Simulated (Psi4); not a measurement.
GeNH3S: property calculation

- system: GeNH3S, SMILES [NH2][Ge][SH]
- method: PBE0/def2-TZVPP, RKS, dispersion D4 (Psi4 1.11)

The geometry was optimised with PBE0/def2-TZVP.

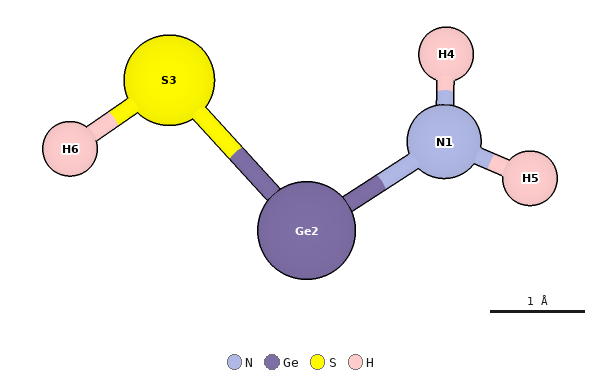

**Figure 1.** The input geometry (ball-and-stick view, seen at a tilt; atoms are numbered from 1 in the order of the input). Sticks mark near contacts. Bond lengths as drawn: Ge–N 1.82 Å, Ge–S 2.26 Å, H–N 1.01 Å and H–S 1.34 Å.

## Input file (calc.inp)
```
memory 3300 mb

molecule {
  N     -0.908070     0.250140    -0.878730
  Ge     0.399830    -0.923190    -0.413830
  S      1.027600     0.194730     1.441320
  H     -1.170270     1.089320    -0.385380
  H     -1.462500     0.098890    -1.705670
  H      1.984020    -0.693660     1.751490
  units angstrom
  symmetry c1
}

set scf_type df
set dft_radial_points 99
set dft_spherical_points 590

e_tot, wfn = energy('pbe0-d4/def2-TZVPP', return_wfn=True)
oeprop(wfn, 'DIPOLE', 'MULLIKEN_CHARGES', 'LOWDIN_CHARGES', 'WIBERG_LOWDIN_INDICES', title='PBE0-D4')
print_variables()
```

Launch command:
```bash
psi4 -i calc.inp -o calc.out -n 2
```

## What the program printed
```
Psi4 1.11 release

   => Loading Basis Set <=

    Name: DEF2-TZVPP
    Role: ORBITAL
    Keyword: BASIS

   => PBE0-D4(BJ,EEQ)ATM: Empirical Dispersion <=

        a1 =       0.400856
        a2 =       5.029288
       alp =      16.000000
        s6 =       1.000000
        s8 =       1.200655
        s9 =       1.000000
        ga =       3.000000
        gc =       2.000000
        wf =       6.000000

         ---------------------------------------------------------
                                   SCF
                              RKS Reference
                        2 Threads,   3147 MiB Core
         ---------------------------------------------------------

  ==> Geometry <==

    Molecular point group: c1
    Full point group: C1

    Geometry (in Angstrom), charge = 0, multiplicity = 1:

       Center              X                  Y                   Z               Mass
    ------------   -----------------  -----------------  -----------------  -----------------
         N           -1.307035892602     0.722124357304    -0.901867414719    14.003074004430
         GE           0.000864107398    -0.451205642696    -0.436967414719    73.921177761000
         S            0.628634107398     0.666714357304     1.418182585281    31.972071174400
         H           -1.569235892602     1.561304357304    -0.408517414719     1.007825032230
         H           -1.861465892602     0.570874357304    -1.728807414719     1.007825032230
         H            1.585054107398    -0.221675642696     1.728352585281     1.007825032230

  Running in c1 symmetry.

  Rotational constants: A =      0.37694  B =      0.12419  C =      0.09342 [cm^-1]
  Rotational constants: A =  11300.29604  B =   3723.22536  C =   2800.51179 [MHz]
  Nuclear repulsion =  244.777791098910200

  Charge       = 0
  Multiplicity = 1
  Electrons    = 58
  Nalpha       = 29
  Nbeta        = 29

  ==> Algorithm <==

  SCF Algorithm Type is DF.
  DIIS enabled.
  MOM disabled.
  Fractional occupation disabled.
  Guess Type is SAD.
  Energy threshold   = 1.00e-06
  Density threshold  = 1.00e-06
  Integral threshold = 1.00e-12

  ==> Primary Basis <==

  Basis Set: DEF2-TZVPP
    Blend: DEF2-TZVPP
    Number of shells: 59
    Number of basis functions: 163
    Number of Cartesian functions: 184
    Spherical Harmonics?: true
    Max angular momentum: 3

  ==> DFT Potential <==

   => LibXC <=

    Version 7.1.2

   => Composite Functional: PBE0-D4BJEEQATM <=

    PBE0-d4bjeeqatm Hyb-GGA Exchange-Correlation Functional

    Deriv               =              1
    GGA                 =           TRUE
    Meta                =          FALSE

    Exchange Hybrid     =           TRUE
    MP2 Hybrid          =          FALSE

   => Exchange Functionals <=

    0.7500   Perdew, Burke & Ernzerhof

   => Exact (HF) Exchange <=

    0.2500               HF

   => Correlation Functionals <=

    1.0000   Perdew, Burke & Ernzerhof

   => LibXC Density Thresholds  <==

    XC_HYB_GGA_XC_PBEH:  1.00E-15

   => Molecular Quadrature <=

    Radial Scheme          =       TREUTLER
    Pruning Scheme         =           NONE
    Nuclear Scheme         =       TREUTLER

    Blocking Scheme        =         OCTREE
    BS radius alpha        =              1
    Pruning alpha          =              1
    Radial Points          =             99
    Spherical Points       =            590
    Total Points           =         331454
    Total Blocks           =           2433
    Max Points             =            256
    Max Functions          =            160
    Weights Tolerance      =       1.00E-15

   => Loading Basis Set <=

    Name: (DEF2-TZVPP AUX)
    Role: JKFIT
    Keyword: DF_BASIS_SCF

  ==> Integral Setup <==

  DFHelper Memory: AOs need 0.108 GiB; user supplied 1.211 GiB.
  SCF_SUBTYPE=INCORE selected. In-core MEM_DF algorithm will be used.
  Using in-core AOs.

  ==> MemDFJK: Density-Fitted J/K Matrices <==

    J tasked:                   Yes
    K tasked:                   Yes
    wK tasked:                   No
    Memory [MiB]:              1239
    Algorithm:                 Core
    Schwarz Cutoff:           1E-12
    Mask sparsity (%):       4.8478
    Fitting Condition:        1E-10

   => Auxiliary Basis Set <=

  Basis Set: (DEF2-TZVPP AUX)
    Blend: DEF2-UNIVERSAL-JKFIT
    Number of shells: 141
    Number of basis functions: 525
    Number of Cartesian functions: 679
    Spherical Harmonics?: true
    Max angular momentum: 5

  Cached 100.0% of DFT collocation blocks in 1.094 [GiB].

  Minimum eigenvalue in the overlap matrix is 1.0717201500E-03.
  Reciprocal condition number of the overlap matrix is 1.6998820290E-04.
    Using symmetric orthogonalization.

  ==> Pre-Iterations <==

  SCF Guess: Superposition of Atomic Densities via on-the-fly atomic UHF (no occupation information).

   -------------------------
    Irrep   Nso     Nmo
   -------------------------
     A        163     163
   -------------------------
    Total     163     163
   -------------------------

  ==> Iterations <==

                           Total Energy        Delta E     RMS |[F,P]|

   @DF-RKS iter SAD: -2527.67517601027339   -2.52768e+03   0.00000e+00
   @DF-RKS iter   1: -2529.69611672213978   -2.02094e+00   1.90376e-02 ADIIS/DIIS
   @DF-RKS iter   2: -2522.76925392739531    6.92686e+00   4.52629e-02 ADIIS/DIIS
   @DF-RKS iter   3: -2531.28131846331235   -8.51206e+00   4.82353e-03 ADIIS/DIIS
   @DF-RKS iter   4: -2531.35592264241086   -7.46042e-02   1.28108e-03 ADIIS/DIIS
   @DF-RKS iter   5: -2531.37364526472220   -1.77226e-02   4.55731e-04 ADIIS/DIIS
   @DF-RKS iter   6: -2531.37568369440896   -2.03843e-03   1.60998e-04 ADIIS/DIIS
   @DF-RKS iter   7: -2531.37611513495813   -4.31441e-04   2.93733e-05 DIIS
   @DF-RKS iter   8: -2531.37612401715933   -8.88220e-06   8.03336e-06 DIIS
   @DF-RKS iter   9: -2531.37612478225356   -7.65094e-07   1.79679e-06 DIIS
   @DF-RKS iter  10: -2531.37612483247904   -5.02255e-08   4.02128e-07 DIIS
  Energy and wave function converged.

  ==> Post-Iterations <==

   Electrons on quadrature grid:
      Ntotal   =   58.0000000941 ; deviation = 9.408e-08

    Orbital Energies [Eh]
    ---------------------

    Doubly Occupied:

       1A   -399.100615     2A    -89.009293     3A    -49.915888
       4A    -44.397937     5A    -44.396393     6A    -44.395079
       7A    -14.380550     8A     -7.989831     9A     -6.283510
      10A     -5.925361    11A     -5.922231    12A     -5.919739
      13A     -4.441590    14A     -4.437168    15A     -4.433060
      16A     -1.237239    17A     -1.235430    18A     -1.232541
      19A     -1.231981    20A     -1.228269    21A     -0.874145
      22A     -0.734848    23A     -0.528134    24A     -0.514977
      25A     -0.400333    26A     -0.361478    27A     -0.310049
      28A     -0.264917    29A     -0.255012

    Virtual:

      30A     -0.054433    31A      0.005858    32A      0.030884
      33A      0.045511    34A      0.100762    35A      0.108494
      36A      0.194211    37A      0.202274    38A      0.207530
      39A      0.216153    40A      0.240871    41A      0.273154
      42A      0.277980    43A      0.301071    44A      0.313851
      45A      0.330045    46A      0.345782    47A      0.367409
      48A      0.397560    49A      0.410958    50A      0.429338
      51A      0.454341    52A      0.459307    53A      0.489565
      54A      0.505481    55A      0.531170    56A      0.568088
      57A      0.594102    58A      0.622209    59A      0.651138
      60A      0.686709    61A      0.805086    62A      0.815270
      63A      0.871842    64A      0.878827    65A      0.902530
      66A      0.944124    67A      0.959344    68A      0.986946
      69A      1.003483    70A      1.027259    71A      1.030410
      72A      1.082394    73A      1.160950    74A      1.182602
      75A      1.196811    76A      1.200939    77A      1.229420
      78A      1.249782    79A      1.282702    80A      1.348571
      81A      1.379806    82A      1.460258    83A      1.493572
      84A      1.558359    85A      1.561481    86A      1.580537
      87A      1.595207    88A      1.595727    89A      1.633992
      90A      1.689315    91A      1.698412    92A      1.727709
      93A      1.808534    94A      1.827777    95A      1.850038
      96A      1.926907    97A      1.949941    98A      2.020081
      99A      2.027846   100A      2.146792   101A      2.167671
     102A      2.269048   103A      2.427485   104A      2.475234
     105A      2.560033   106A      2.597850   107A      2.646358
     108A      2.684789   109A      2.715480   110A      2.810415
     111A      2.913852   112A      2.952832   113A      2.987786
     114A      3.126588   115A      3.138056   116A      3.306264
     117A      3.318241   118A      3.318401   119A      3.347367
     120A      3.458776   121A      3.513500   122A      3.605290
     123A      3.632272   124A      3.710356   125A      3.788439
     126A      3.825417   127A      3.861746   128A      3.904311
     129A      3.973233   130A      3.995639   131A      4.002348
     132A      4.026448   133A      4.033563   134A      4.193343
     135A      4.267479   136A      4.349584   137A      4.445309
     138A      4.473241   139A      4.537668   140A      4.618292
     141A      4.683443   142A      4.750616   143A      4.776593
     144A      4.901631   145A      5.302874   146A      5.504430
     147A      5.601288   148A      5.670516   149A      5.704931
     150A      5.965571   151A      6.076071   152A      6.461580
     153A      6.493577   154A      6.794101   155A      6.801680
     156A      6.811510   157A      6.883028   158A      7.278221
     159A      8.894435   160A      9.154719   161A      9.311531
     162A     19.853124   163A     32.549400

    Final Occupation by Irrep:
              A
    DOCC [    29 ]
    NA   [    29 ]
    NB   [    29 ]

  @DF-RKS Final Energy: -2531.37612483247904

   => Energetics <=

    Nuclear Repulsion Energy =            244.7777910989101997
    One-Electron Energy =               -4010.0552344239276863
    Two-Electron Energy =                1318.7153836840095664
    DFT Exchange-Correlation Energy =     -84.8099849502756911
    Empirical Dispersion Energy =          -0.0040802411959964
    VV10 Nonlocal Energy =                  0.0000000000000000
    Total Energy =                      -2531.3761248324794906

Computation Completed

Properties will be evaluated at   0.000000,   0.000000,   0.000000 [a0]

Properties computed using the SCF density matrix

 Multipole Moments:

 ------------------------------------------------------------------------------------
     Multipole            Electronic (a.u.)      Nuclear  (a.u.)        Total (a.u.)
 ------------------------------------------------------------------------------------

 L = 1.  Multiply by 2.5417464519 to convert [e a0] to [Debye]
 Dipole X            :          1.3793563           -1.7179534           -0.3385971
 Dipole Y            :         -6.1076003            6.0362061           -0.0713942
 Dipole Z            :         -4.2374074            3.7528448           -0.4845626
 Magnitude           :                                                    0.5954377

 ------------------------------------------------------------------------------------

	total time  =          7 seconds =       0.12 minutes

Properties will be evaluated at   0.000000,   0.000000,   0.000000 [a0]

Properties computed using the PBE0-D4 density matrix

 Multipole Moments:

 ------------------------------------------------------------------------------------
     Multipole            Electronic (a.u.)      Nuclear  (a.u.)        Total (a.u.)
 ------------------------------------------------------------------------------------

 L = 1.  Multiply by 2.5417464519 to convert [e a0] to [Debye]
 Dipole X            :          1.3793563           -1.7179534           -0.3385971
 Dipole Y            :         -6.1076003            6.0362061           -0.0713942
 Dipole Z            :         -4.2374074            3.7528448           -0.4845626
 Magnitude           :                                                    0.5954377

 ------------------------------------------------------------------------------------
  Mulliken Charges: (a.u.)
   Center  Symbol    Alpha    Beta     Spin     Total
       1     N     3.72832  3.72832  0.00000 -0.45663
       2    GE    15.82991 15.82991  0.00000  0.34018
       3     S     8.17400  8.17400  0.00000 -0.34800
       4     H     0.41031  0.41031  0.00000  0.17938
       5     H     0.41361  0.41361  0.00000  0.17278
       6     H     0.44385  0.44385  0.00000  0.11230

   Total alpha = 29.00000, Total beta = 29.00000, Total charge =  0.00000

  Lowdin Charges: (a.u.)
   Center  Symbol    Alpha    Beta     Spin     Total
       1     N     3.48474  3.48474  0.00000  0.03052
       2    GE    15.94702 15.94702  0.00000  0.10596
       3     S     7.90905  7.90905  0.00000  0.18189
       4     H     0.53772  0.53772  0.00000 -0.07545
       5     H     0.53771  0.53771  0.00000 -0.07542
       6     H     0.58375  0.58375  0.00000 -0.16751

  Total alpha = 29.00000, Total beta = 29.00000, Total charge = -0.00000

  Wiberg Bond Indices using Orthogonal Lowdin Orbitals:

  Irrep: 1 Size: 6 x 6

                 1                   2                   3                   4                   5

    1     0.00000000000000     1.54422141812904     0.09941319234951     1.16533247408534     1.17387569512114
    2     1.54422141812904     0.00000000000000     1.61239658168477     0.16692935870189     0.16395240366480
    3     0.09941319234951     1.61239658168477     0.00000000000000     0.01696734084746     0.01577774212722
    4     1.16533247408534     0.16692935870189     0.01696734084746     0.00000000000000     0.13344183097378
    5     1.17387569512114     0.16395240366480     0.01577774212722     0.13344183097378     0.00000000000000
    6     0.00995831399518     0.14420128598671     1.26896454932765     0.00192010261726     0.00221058133686

                 6

    1     0.00995831399518
    2     0.14420128598671
    3     1.26896454932765
    4     0.00192010261726
    5     0.00221058133686
    6     0.00000000000000

  Atomic Valences:

 #  #
 Irrep: 1
      1:    3.992801093680211
      2:    3.631701048167211
      3:    3.013519406336608
      4:    1.484591107225723
      5:    1.489258253223805
      6:    1.427254833263663

  Variable Map:
  ----------------------------------------------------------------------------
  "CURRENT ENERGY"                                  =>   -2531.376124832479
  "CURRENT REFERENCE ENERGY"                        =>   -2531.376124832479
  "DD SOLVATION ENERGY"                             =>       0.000000000000
  "DFT FUNCTIONAL TOTAL ENERGY"                     =>   -2531.372044591284
  "DFT TOTAL ENERGY"                                =>   -2531.376124832479
  "DFT VV10 ENERGY"                                 =>       0.000000000000
  "DFT XC ENERGY"                                   =>     -84.809984950276
  "DISPERSION CORRECTION ENERGY"                    =>      -0.004080241196
  "GRID ELECTRONS ALPHA"                            =>      29.000000047040
  "GRID ELECTRONS BETA"                             =>      29.000000047040
  "GRID ELECTRONS TOTAL"                            =>      58.000000094080
  "NUCLEAR REPULSION ENERGY"                        =>     244.777791098910
  "ONE-ELECTRON ENERGY"                             =>   -4010.055234423928
  "PBE0-D4(BJ,EEQ)ATM DISPERSION CORRECTION ENERGY" =>      -0.004080241196
  "PCM POLARIZATION ENERGY"                         =>       0.000000000000
  "PE ENERGY"                                       =>       0.000000000000
  "SCF ITERATION ENERGY"                            =>   -2531.376124832479
  "SCF ITERATIONS"                                  =>      10.000000000000
  "SCF TOTAL ENERGY"                                =>   -2531.376124832479
  "TWO-ELECTRON ENERGY"                             =>    1318.715383684010
  "XC GRID RADIAL POINTS"                           =>      99.000000000000
  "XC GRID SPHERICAL POINTS"                        =>     590.000000000000
  "XC GRID TOTAL POINTS"                            =>  331454.000000000000

  Array Variable Map:
  ----------------------------------------------------------------------------
  "CURRENT DIPOLE"                                  =>      -0.338597096375 ... -0.484562601047 1 by 3
  "PBE0-D4 DIPOLE"                                  =>      -0.338597096375 ... -0.484562601047 1 by 3
  "SCF DIPOLE"                                      =>      -0.338597096375 ... -0.484562601047 1 by 3
  "SCF TOTAL ENERGIES"                              =>   -2527.675176010273 ... -2531.376124832479 1 by 11

    Psi4 run time: 0:00:06.90
```

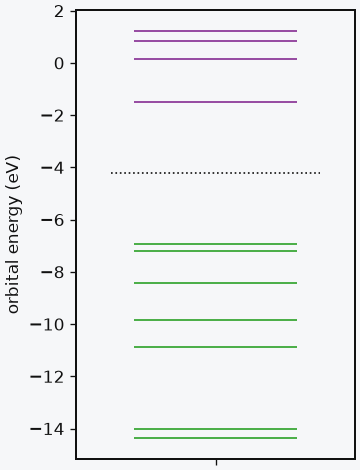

**Figure 2.** Orbital energies near the frontier; the dotted line parts filled from empty levels, and levels within 0.02 eV of each other stand side by side. Highest filled −6.94 eV, lowest empty −1.48 eV, 5.46 eV apart.

## Results in brief

```csv
quantity,value
outcome,converged
total energy,−2531.376125 hartree
dispersion energy,−0.004080 hartree
basis functions,163
HOMO,−6.94 eV
LUMO,−1.48 eV
dipole moment,1.51 D
hardware,"2 threads of Intel Xeon (Granite Rapids), 64 GiB of memory available, shared host"
wall time,8.1 s (CPU time 22 s)
peak memory,1.5 GiB
```
